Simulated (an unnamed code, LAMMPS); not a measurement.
## Structural relaxation of InP with crystalline order left by the classical run (60 atoms)

Wanted: the relaxed structure of InP with crystalline order left by the classical run (60 atoms) and its electronic structure.

Calculated with the unnamed code; Kohn-Sham DFT, PBE, PAW (set soft_2), plane waves.

**1. The starting structure**

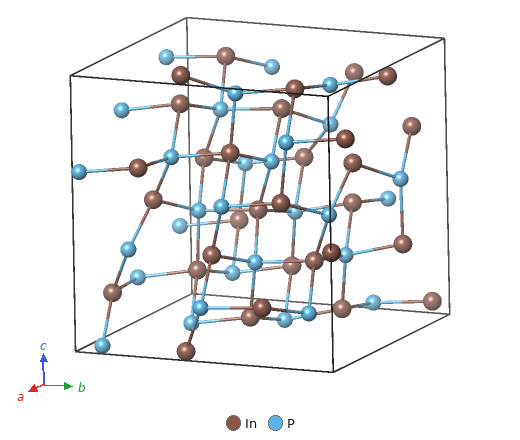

The starting structure, seen slightly off an axis (indium brown, phosphorus blue). Bonds to atoms that aren't drawn are left out. Some periodic images of atoms are drawn too.

The cell holds 60 atoms: 30 In and 30 P. Cell: a = 11.677 Å, b = 11.677 Å, c = 11.677 Å, α = 90.0°, β = 90.0°, γ = 90.0°. 60 atoms (30 In, 30 P) placed at random at 4.56 g/cm³, melted at 2500 K for 10 ps at fixed volume with the Vashishta potential (Branicio, Rino, Gan and Tsuzuki, J. Phys.: Condens. Matter 21, 095002 (2009)). Quenched from 2500 K to 300 K at 50 K/ps and fixed volume, annealed at 900 K for 50 ps, held 5 ps, then minimised at fixed cell.

Limits known from the start: The quench rate of 50 K/ps is many orders above laboratory rates, so the cell is likely richer in defects and strain than a real sample. The starting topology of bonds comes from the classical model. Only the Γ point is sampled, in a cell whose shortest periodic width is 12 Å.

**2. Single point at the start**

A single point comes first, to see the forces before anything moves.

Contents of input.yaml:

```yaml
crystal:
  lattice:
    - [11.6766, 0.0, 0.0]
    - [0.0, 11.6766, 0.0]
    - [0.0, 0.0, 11.6766]
  atoms:
    - { symbol: In, position: [0.18153, 0.94963, 0.71564] }
    - { symbol: In, position: [0.5674, 0.48443, 0.07001] }
    - { symbol: In, position: [0.5989, 0.75147, 0.30095] }
    - { symbol: In, position: [0.84914, 0.7402, 0.56147] }
    [... 50 atom lines left out ...]
    - { symbol: P, position: [0.37821, 0.2977, 0.7696] }
    - { symbol: P, position: [0.24953, 0.52079, 0.38807] }
    - { symbol: P, position: [0.96541, 0.47365, 0.18684] }
    - { symbol: P, position: [0.33833, 0.97366, 0.55976] }
    - { symbol: P, position: [0.73998, 0.26777, 0.67033] }
    - { symbol: P, position: [0.52134, 0.55684, 0.63032] }
kpoints:
  mp_grid: { grid: [1, 1, 1] }
hamiltonian:
  xc: pbe
scf:
  occupations: { method: gaussian, width: 0.025 }
output:
  forces: true
  stress: true
  populations: true
  dos:
    method: { smearing: { sigma: 0.15 } }
    de: 0.1
    projected: { site_lists: { In: [In], P: [P] } }
  eigenvalues: true
```

The run is started by

```console
$ dft run input.yaml --threads 4 --pin off --max-ram 8192MiB --backend cpu --events-out ev --progress --plain --runs-dir out
```

The job ended after 24 s (4 threads of Arm Neoverse V2, shared host; peak memory 1.8 GiB).

The run gave:

- free energy: -190601.1098 eV
- free energy per atom: -3176.6852 eV/atom
- SCF cycles: 15
- pressure: 0.4563 GPa
- r.m.s. force component: 0.229 eV/Å
- longest force: 1.077 eV/Å
- Fermi energy: 6.713 eV
- levels partly filled by over 2 per cent: 3
- spilling of the projection: 0.002676

The r.m.s. force component of 0.23 eV/Å and the pressure of 0.46 GPa set the starting point.

Neighbours are counted within 3.12 Å (In-P).

Length of the force by element and coordination:

| element | coordination | atoms | mean length of the force (eV/Å) | spread | least | most |
| --- | --- | --- | --- | --- | --- | --- |
| In | all | 30 | 0.283 | 0.106 | 0.0325 | 0.467 |
| In | 3 | 8 | 0.345 | 0.0738 | 0.269 | 0.467 |
| In | 4 | 22 | 0.261 | 0.107 | 0.0325 | 0.442 |
| P | all | 30 | 0.412 | 0.231 | 0.096 | 1.08 |
| P | 3 | 8 | 0.629 | 0.296 | 0.353 | 1.08 |
| P | 4 | 22 | 0.333 | 0.133 | 0.096 | 0.607 |

**3. Relaxation**

The atoms are relaxed in the fixed cell, aiming at the force tolerance of the input.

input.yaml, the sections that differ from step 2:

```yaml
output:
  forces: true
relax:
  f_tol: 0.05
  max_steps: 200
# crystal, kpoints, hamiltonian, scf: as in step 2
```

Elapsed: 4.3 min, on 4 threads; peak memory 1.8 GiB; 17 min of CPU time.

The steps of the relaxation (22 of 27):

| step | energy less that of the first step (eV) | largest force component (eV/Å) |
| --- | --- | --- |
| 1 | 0.0000 | 0.9705 |
| 2 | -1.1925 | 0.6043 |
| 3 | -1.9655 | 0.2999 |
| 5 | -2.4443 | 0.4387 |
| 6 | -2.5663 | 0.1505 |
| 7 | -2.6225 | 0.1340 |
| 8 | -2.6640 | 0.1100 |
| 10 | -2.7567 | 0.2313 |
| 11 | -2.8154 | 0.1159 |
| 12 | -2.9249 | 0.2830 |
| 13 | -3.1221 | 0.5777 |
| 15 | -3.6935 | 0.6980 |
| 16 | -3.8799 | 1.0026 |
| 17 | -4.1717 | 0.5837 |
| 18 | -4.4356 | 0.2772 |
| 20 | -4.6321 | 0.1341 |
| 21 | -4.6836 | 0.0876 |
| 22 | -4.7191 | 0.1099 |
| 23 | -4.7524 | 0.1013 |
| 25 | -4.8264 | 0.0818 |
| 26 | -4.8403 | 0.0822 |
| 27 | -4.8459 | 0.0392 |

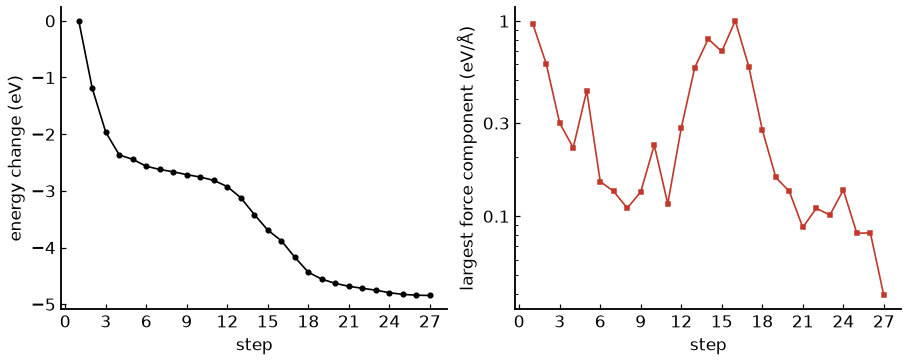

Energy and largest force along the relaxation.

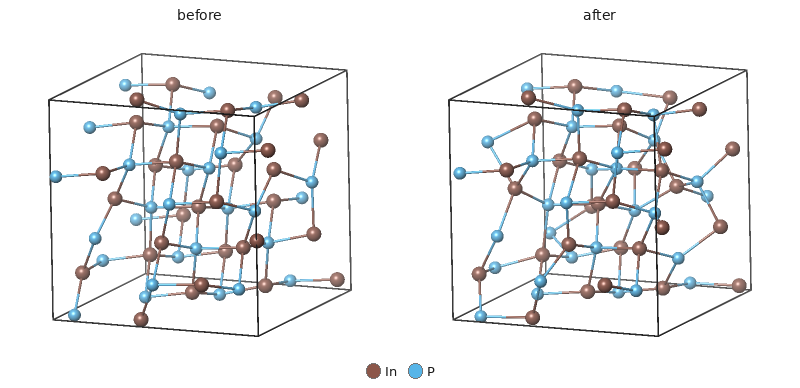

Before and after, at one scale. Bonds to atoms that aren't drawn are left out.

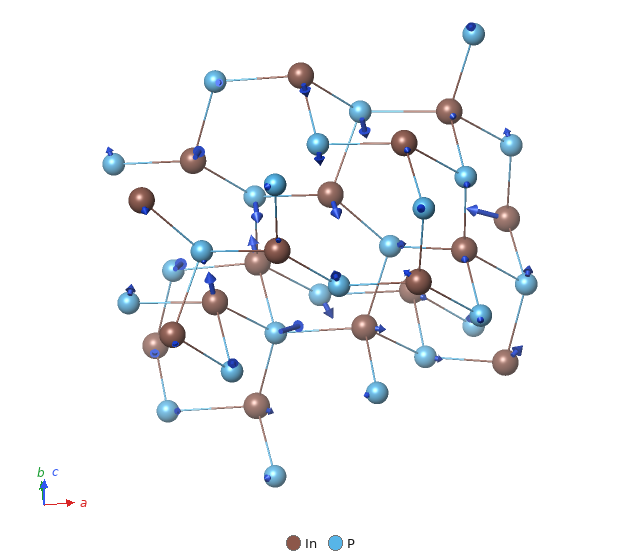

Displacements in the relaxation, scaled; the longest in the cell stands for 1.31 Å. Drawn is a slice 7 Å thick, seen at a slant to the ac plane.

The atoms that moved most (Å):

| atom | dx | dy | dz | length |
| --- | --- | --- | --- | --- |
| P35 | 0.742 | 0.897 | -0.599 | 1.309 |
| In8 | -1.093 | -0.018 | 0.223 | 1.115 |
| P32 | 0.292 | 0.899 | -0.584 | 1.111 |
| In5 | -0.940 | -0.120 | 0.497 | 1.070 |
| In1 | 0.226 | 0.762 | -0.358 | 0.872 |
| P58 | 0.012 | -0.833 | -0.043 | 0.835 |
| In29 | -0.127 | 0.129 | 0.767 | 0.788 |
| P39 | 0.134 | -0.071 | -0.744 | 0.760 |

The relaxation changed the energy by -80.8 meV/atom, and atoms moved by 0.49 Å r.m.s., 1.3 Å at most.

**4. Distances and neighbours after relaxation**

Bonds before and after, by the cutoffs listed below:

| pair | bonds before | bonds after | mean before (Å) | mean after (Å) | spread before (Å) | spread after (Å) |
| --- | --- | --- | --- | --- | --- | --- |
| In-P | 112 | 120 | 2.601 | 2.662 | 0.048 | 0.119 |

Density 4.56 g/cm³, 26.53 Å³ an atom.

Pair distribution functions g(r), in bins of 0.2 Å:

| r (Å) | total | In-In | In-P | P-P |
| --- | --- | --- | --- | --- |
| 2.20 | 0.14 | 0.00 | 0.00 | 0.57 |
| 2.40 | 0.12 | 0.00 | 0.23 | 0.00 |
| 2.60 | 4.88 | 0.00 | 9.77 | 0.00 |
| 2.80 | 0.82 | 0.18 | 1.54 | 0.00 |
| 3.00 | 0.16 | 0.00 | 0.32 | 0.00 |
| 3.20 | 0.17 | 0.40 | 0.14 | 0.00 |
| 3.40 | 0.18 | 0.13 | 0.12 | 0.36 |
| 3.60 | 0.52 | 0.86 | 0.27 | 0.66 |
| 3.80 | 0.97 | 1.74 | 0.44 | 1.27 |
| 4.00 | 1.24 | 2.19 | 0.26 | 2.26 |
| 4.20 | 1.79 | 2.80 | 0.83 | 2.70 |
| 4.40 | 2.06 | 2.94 | 1.17 | 2.99 |
| 4.60 | 1.27 | 1.21 | 0.77 | 2.33 |
| 4.80 | 1.15 | 1.10 | 1.28 | 0.92 |
| 5.00 | 0.86 | 0.51 | 1.19 | 0.57 |
| 5.20 | 0.72 | 0.16 | 1.12 | 0.47 |
| 5.40 | 0.86 | 1.01 | 1.01 | 0.43 |
| 5.60 | 0.82 | 0.67 | 0.99 | 0.63 |

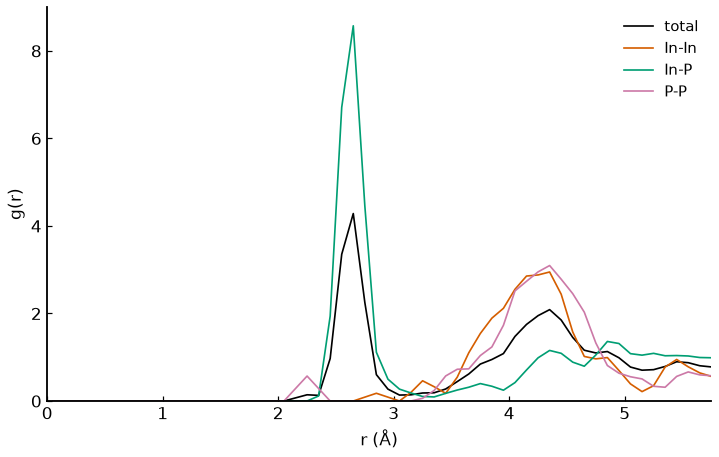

Pair distribution functions, lightly smoothed.

Bonds by pair of elements; cutoffs follow the first minimum of g(r), held within bounds set by covalent radii, and pairs that aren't listed don't count as bonded:

| pair A-B | cutoff (Å) | bonds | mean length (Å) | spread (Å) | shortest (Å) | B about A | A about B |
| --- | --- | --- | --- | --- | --- | --- | --- |
| In-In | 2.9 | 1 | 2.83 | 0 | 2.83 | 0.067 | 0.067 |
| In-P | 3.31 | 120 | 2.66 | 0.119 | 2.47 | 4 | 4 |
| P-P | 2.91 | 2 | 2.22 | 0.006 | 2.21 | 0.133 | 0.133 |

How many atoms have how many bonded neighbours:

| element | mean | 3 | 4 | 5 |
| --- | --- | --- | --- | --- |
| In | 4.07 | 2 | 24 | 4 |
| P | 4.13 | 0 | 26 | 4 |

Bond angles (no mean is given where the spread exceeds 20°):

| angle | count | mean (°) | spread (°) |
| --- | --- | --- | --- |
| In-P-In | 184 | 108 | 16 |
| P-In-P | 184 | 109 | 15.6 |
| In-P-P | 12 | 105 | 10.2 |
| In-In-P | 6 | 102 | 13.4 |

Bond length by coordination (bonds to H left out):

| element | coordination | atoms | mean bond length (Å) |
| --- | --- | --- | --- |
| In | 3 | 2 | 2.56 |
| In | 4 | 24 | 2.65 |
| In | 5 | 4 | 2.75 |
| P | 4 | 26 | 2.62 |
| P | 5 | 4 | 2.79 |

Rings of the network by King's shortest-path rule, up to 12 atoms, one path for each pair of neighbours; H, halogens, alkali and alkaline-earth atoms are left out, and the last column divides by all other atoms, bonded or not:

| ring size (atoms) | rings | per network atom |
| --- | --- | --- |
| 4 | 9 | 0.15 |
| 5 | 9 | 0.15 |
| 6 | 101 | 1.68 |
| 7 | 6 | 0.1 |
| 8 | 7 | 0.117 |

First main peaks of g(r), for some of the pairs, lie near 4.3 Å (In-In), 2.6 Å (In-P) and 4.3 Å (P-P). By these cutoffs 80 % of In atoms have 4 and 87 % of P atoms have 4 bonded neighbours. The In-P-In angle averages 108° with a spread of 16°. Rings of 6 atoms are the most common (77 % of those counted); sizes run from 4 to 8.

**5. Single point at the relaxed geometry**

One more single point at the end of the walk gives the fuller output and checks the residual forces.

Contents of input.yaml:

```yaml
crystal:
  lattice:
    - [11.6766, 0.0, 0.0]
    - [0.0, 11.6766, 0.0]
    - [0.0, 0.0, 11.6766]
  atoms:
    - { symbol: In, position: [0.20091, 0.01489, 0.68497] }
    - { symbol: In, position: [0.55755, 0.45727, 0.06954] }
    - { symbol: In, position: [0.62639, 0.74541, 0.30111] }
    - { symbol: In, position: [0.84873, 0.72093, 0.56083] }
    [... 50 atom lines left out ...]
    - { symbol: P, position: [0.3872, 0.31903, 0.77326] }
    - { symbol: P, position: [0.25437, 0.55641, 0.38178] }
    - { symbol: P, position: [0.96514, 0.41474, 0.19836] }
    - { symbol: P, position: [0.33934, 0.90228, 0.5561] }
    - { symbol: P, position: [0.73621, 0.28191, 0.68856] }
    - { symbol: P, position: [0.51616, 0.59121, 0.63058] }
kpoints:
  mp_grid: { grid: [1, 1, 1] }
hamiltonian:
  xc: pbe
scf:
  occupations: { method: gaussian, width: 0.025 }
output:
  forces: true
  stress: true
  populations: intrinsic
  dos:
    method: { smearing: { sigma: 0.1 } }
    de: 0.1
    projected: { site_lists: { In: [In], P: [P] } }
  eigenvalues: true
  write_density: true
  write_potential: true
  volumetric_format: npy
  elf: true
```

It took 21 s on 4 threads; peak memory 1.8 GiB; 82 s of CPU time.

The run gave:

```
free energy                                      : -190605.9556 eV
free energy per atom                             : -3176.7659 eV/atom
SCF cycles                                       : 10
pressure                                         : -0.5082 GPa
r.m.s. force component                           : 0.01205 eV/Å
longest force                                    : 0.03923 eV/Å
Fermi energy                                     : 7.041 eV
gap (highest filled to lowest empty level) : 0.3953 eV
```

Intrinsic-atomic-orbital charges by element and coordination:

| element | coordination | atoms | mean charge (e) | spread | least | most |
| --- | --- | --- | --- | --- | --- | --- |
| In | all | 30 | 0.261 | 0.0357 | 0.144 | 0.348 |
| In | 3 | 2 | 0.321 | 0.0266 | 0.294 | 0.348 |
| In | 4 | 24 | 0.254 | 0.0338 | 0.144 | 0.306 |
| In | 5 | 4 | 0.270 | 0.0139 | 0.251 | 0.290 |
| P | all | 30 | -0.261 | 0.0593 | -0.324 | -0.0979 |
| P | 4 | 26 | -0.259 | 0.0627 | -0.324 | -0.0979 |
| P | 5 | 4 | -0.274 | 0.025 | -0.301 | -0.245 |

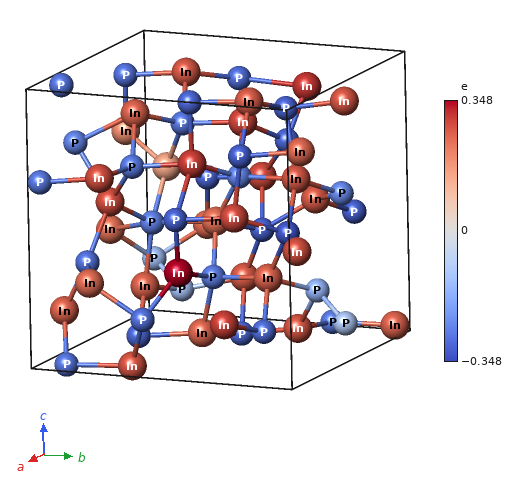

Atoms coloured by intrinsic-atomic-orbital charge. Bonds to atoms that aren't drawn are left out. Some periodic images of atoms are drawn too.

States in the cell by windows of 1 eV, zero at the Fermi level; the larger projections on atomic orbitals stand beside the total:

| from (eV) | to (eV) | total | P p | In p | In s | P s |
| --- | --- | --- | --- | --- | --- | --- |
| -10 | -9 | 16.6 | 0.3 | 3.6 | 0.9 | 11.1 |
| -9 | -8 | 3.4 | 0.3 | 0.5 | 0.2 | 2.3 |
| -8 | -7 | 0.0 | 0.0 | 0.0 | 0.0 | 0.0 |
| -7 | -6 | 11.6 | 5.0 | 0.9 | 5.0 | 0.5 |
| -6 | -5 | 31.7 | 13.8 | 2.7 | 13.0 | 1.9 |
| -5 | -4 | 15.9 | 7.6 | 2.5 | 4.0 | 1.6 |
| -4 | -3 | 28.9 | 17.6 | 8.9 | 1.4 | 0.7 |
| -3 | -2 | 39.3 | 26.6 | 9.9 | 1.4 | 0.9 |
| -2 | -1 | 42.3 | 31.0 | 7.8 | 1.6 | 1.2 |
| -1 | 0 | 10.3 | 7.1 | 1.9 | 0.7 | 0.4 |
| 0 | 1 | 19.6 | 5.8 | 6.1 | 5.1 | 1.9 |
| 1 | 2 | 28.2 | 8.5 | 8.6 | 6.9 | 2.4 |
| 2 | 3 | 35.5 | 10.5 | 13.7 | 5.3 | 2.5 |

Between -16 and -10 eV lie 340 more states.

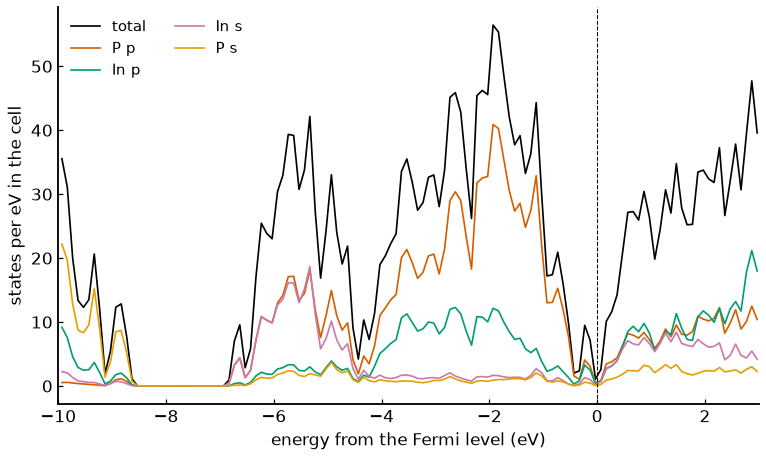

Total and projected density of states, with the broadening of the input.

The levels nearest the highest filled one (over half full), pooled over k-points and spins:

| level less the highest filled one (eV) | occupation |
| --- | --- |
| -0.844 | 2 |
| -0.710 | 2 |
| -0.575 | 2 |
| -0.511 | 2 |
| -0.374 | 2 |
| 0 | 2 |
| 0.395 | 0 |
| 0.563 | 0 |
| 0.699 | 0 |
| 0.748 | 0 |
| 0.839 | 0 |
| 0.891 | 0 |

Mean intrinsic-atomic-orbital charges: In +0.26, P -0.26 e. Charges this small depend on the projection, at times even in sign.

**6. Results**

| Quantity | Value |
| --- | --- |
| energy change in the relaxation | -80.76 meV/atom |
| r.m.s. displacement | 0.489 Å |
| largest displacement | 1.309 Å |
| free energy per atom | -3176.7659 eV/atom |
| pressure | -0.5082 GPa |
| r.m.s. force component | 0.01205 eV/Å |
| gap (highest filled to lowest empty level) | 0.3953 eV |
| wall time of the 3 DFT runs | 5.1 min |

In words: Relaxation lowers the energy by 80.8 meV/atom and moves atoms by 0.49 Å r.m.s.; the r.m.s. force component goes from 0.23 to 0.012 eV/Å, the pressure goes from 0.46 to -0.51 GPa. By the final cutoffs 6 of 112 bonded pairs parted and 17 joined. From the first step to the last the energy fell by 4.846 eV, and the largest move was 1.31 Å (P35). Judged within 0.08 Å, the space group went from Cc to P1. The In-P bonds go from 2.601 Å (spread 0.048) to 2.662 Å (spread 0.119), and their number from 112 to 120. Counting bonds as in the table, 80 % of In atoms have 4 and 87 % of P atoms have 4 bonded neighbours. The highest filled and lowest empty levels differ by 0.395 eV (at Γ alone); a semilocal functional tends to put such gaps too low. In a disordered cell it changes from sample to sample, and tail or defect levels can set it.

What to keep in mind: The starting topology of bonds comes from the classical model; in DFT 6 of its 112 bonded pairs passed out of the cutoffs and 17 came within them. The stress is far from hydrostatic: its diagonal is -1.7, 1.4, -1.2 GPa, compression counted positive.

[Logs are printed without paths, hosts, clocks, repeated set-up lines and the standing remarks that a program may print on its own settings, such as how far it seeks lower states.]

[Hosts, paths, dates, database ids (printed as entryN), source tags and the programs' standing remarks are cut or masked in the printed files.]
